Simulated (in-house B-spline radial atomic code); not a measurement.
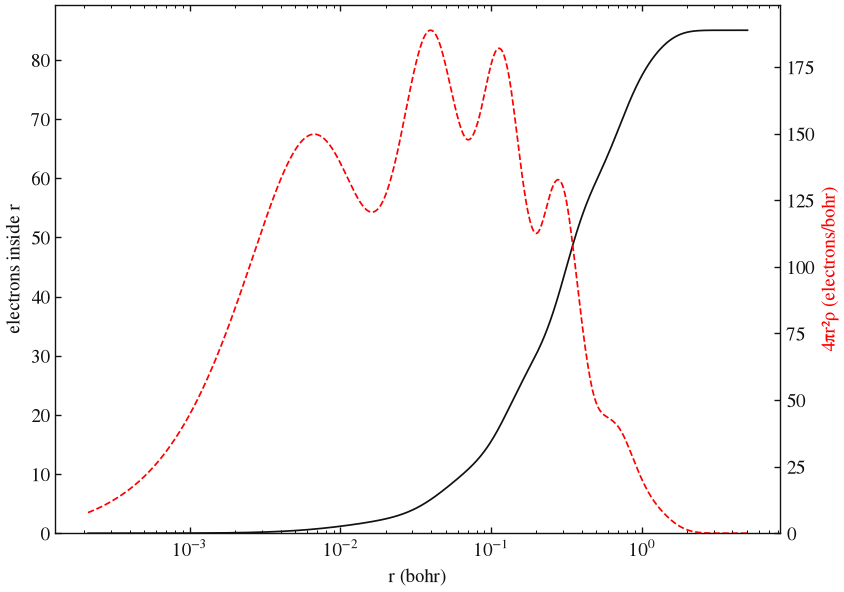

System: the americium ion Am¹⁰⁺, configuration [Xe] 4f14 5d10 5f3 6s2 6p2 (high spin). Method: scalar-relativistic (spin-free one-electron X2C) HSE06, spin-polarised, spherical density, exact exchange averaged over the configuration, Fermi nucleus, basis-set limit; computed with an in-house B-spline radial code. Radial functions and radii carry no picture-change correction.

The plot shows the number of electrons inside radius r (solid) and the radial density 4πr²ρ (dashed).

Question: What does the plot show?

Answer: The count levels off at 85 electrons. Half of them lie within 0.297 bohr, 90 % within 0.962 bohr and 99 % within 1.75 bohr. The radial density has minima at 0.016, 0.070 and 0.20 bohr, where the count stands at 2.0, 10.8 and 30.3; these part the shells that the density resolves.

Run time: the calculation behind this needed 6.6 s of wall time on one thread (processor not recorded).
